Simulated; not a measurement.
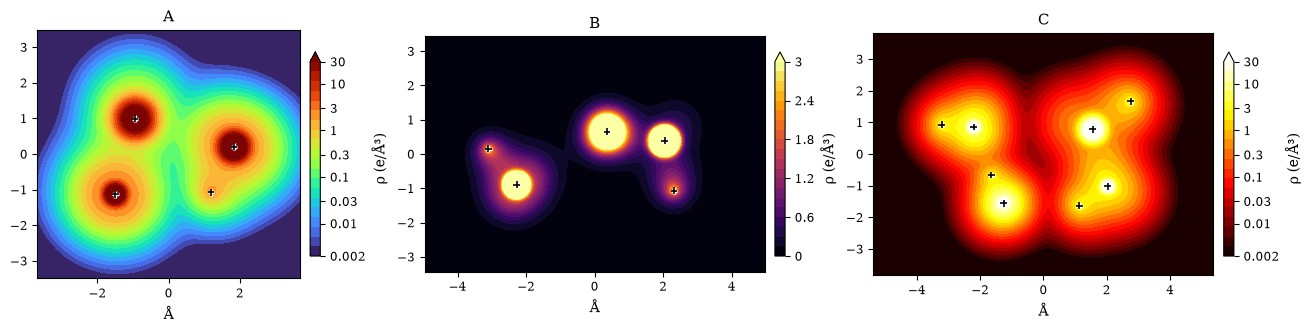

The total electron density of 3 systems, each on a plane through atoms (crosses mark nuclei in the plane).

Level of theory: RKS PBE0-D4/def2-TZVPP.

System 1: BrClGaH3, the plane of atoms Ga1, Br2 and H5. The product side of a reaction path; geometry: PBE0-D4/def2-TZVP.

```tsv
atom	x (Å)	y (Å)	z (Å)
Ga	-0.2490	-0.8057	0.4337
Br	-0.6433	1.8642	-0.5902
H	-1.2398	-1.5139	-0.5347
H	-0.4019	-0.4414	1.9386
H	0.7205	1.6325	-0.9520
Cl	1.8134	-0.7356	-0.2955
```

System 2: AlH7OSSi, the plane of atoms O6, Si7 and H10. The reactant side of a reaction path; geometry: PBE0-D4/def2-TZVP.

```
atom    x (Å)    y (Å)    z (Å)
  Al   0.1439  -0.6952  -1.2829
   S   2.1009   0.3073  -1.7444
   H   0.1648  -2.2794  -1.2330
   H  -1.1478   0.1206  -1.7356
   H   1.0711   0.3105   0.6368
   O   0.1950  -0.1116   0.6190
  Si  -1.0896   0.6543   1.4212
   H   2.8200  -0.8161  -1.5858
   H  -0.7067   0.7583   2.8476
   H  -1.3102   1.9952   0.8389
   H  -2.2413  -0.2436   1.2182
```

System 3: CH6Si···NH3···HF, the plane of atoms C2, Si1 and H4. The reactant side of a reaction path; geometry: PBE0-D4/def2-TZVP.

```tsv
atom	x (Å)	y (Å)	z (Å)
Si	-1.2515	-0.8160	0.3967
C	-0.5415	-0.4672	2.0826
H	-0.2911	-1.5763	-0.4541
H	-2.5042	-1.6184	0.4719
H	-1.5791	0.4448	-0.3295
H	1.6667	1.2528	-2.7618
N	1.0809	0.8067	-2.0666
H	1.5790	1.0341	-0.5475
F	1.8346	1.1426	0.3806
H	0.3719	0.1210	1.9718
H	-0.3030	-1.3978	2.6023
H	-1.2523	0.0932	2.6938
H	1.0503	-0.1853	-2.2699
H	0.1393	1.1660	-2.1702
```

**Match each panel to its system.**

Panel A is system 1, BrClGaH3: the plane holds Ga, Br, H and Cl. Ga–Cl (2.19 Å): ρ at the midpoint is about 0.66 e/Å³. Panel B is system 2, AlH7OSSi: the plane holds S, O, Si and H. Si–O (1.70 Å): ρ at the midpoint is about 1 e/Å³. Panel C is system 3, CH6Si···NH3···HF: the plane holds Si, C, H, N and F. N7···H8 (1.61 Å): the density falls to about 0.45 e/Å³ on the way (a closed-shell contact with the geometry of a hydrogen bond).

Timing: 3 timed runs behind this (PBE0-D4/def2-TZVPP; inputs of 6 to 14 atoms) took 1.8 to 17 s of wall time each, on 4 to 8 threads of AMD EPYC or Arm Neoverse V2. Launch command of the longest: `dft run in.yaml --threads 4 --pin off --events-out ev --progress --plain --max-ram 9574MiB`. The hosts were shared with other jobs. The program was a development build.
